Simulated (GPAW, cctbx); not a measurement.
# How the k-point mesh changes the density of SnGe

SnGe, cubic, space group Pm3̄m (No. 221); a = 3.596 Å. Three structure factors of the conventional cell, by PBE in GPAW, with meshes from 2 × 2 × 2 to 7 × 7 × 7 at a cutoff of 450 eV. The geometry is the one relaxed with PBE.

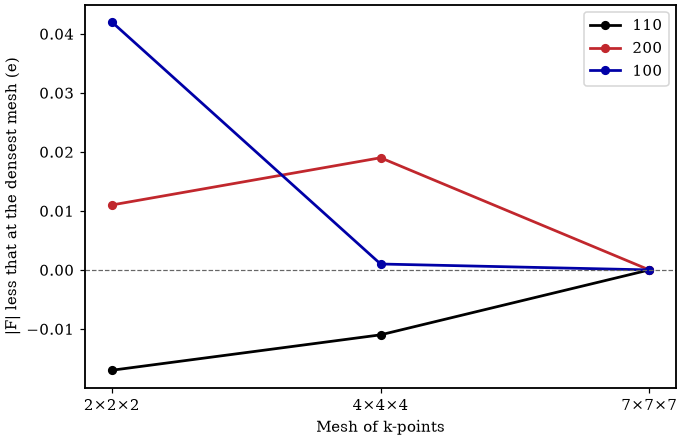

At 2 × 2 × 2 the worst of the three is off by 0.042 e from the last run. At 4 × 4 × 4, the last step before it, the difference is 0.019 e at most. Bonding changes these structure factors by 0.08, 0.08 and 0.05 e, against which the error of the coarsest run isn't small.

Unless a measurement is named, the values are calculated.

Run times and hardware (SnGe), on shared hosts:

| program | run | level | atoms | k-mesh | cutoff | hardware | runs | wall time |
| --- | --- | --- | --- | --- | --- | --- | --- | --- |
| GPAW | SCF and density | PBE | 2 | 7×7×7 | 450 eV | 4 MPI ranks of AMD EPYC 9R45 (Zen 5) | 1 | 3.5 s |
| cctbx | structure factors | – | – | – | – | 1 thread of AMD EPYC 9R45 (Zen 5) | 3 | 0.13 to 0.16 s each |
| GPAW | SCF and density | PBE | 2 | 2×2×2 | 450 eV | 4 MPI ranks of AMD EPYC 9R45 (Zen 5) | 1 | 3.2 s |
| GPAW | SCF and density | PBE | 2 | 4×4×4 | 450 eV | 4 MPI ranks of AMD EPYC 9R45 (Zen 5) | 1 | 3.4 s |

Each time is that of one step. Some steps read the files of earlier runs, which need not all be listed here.
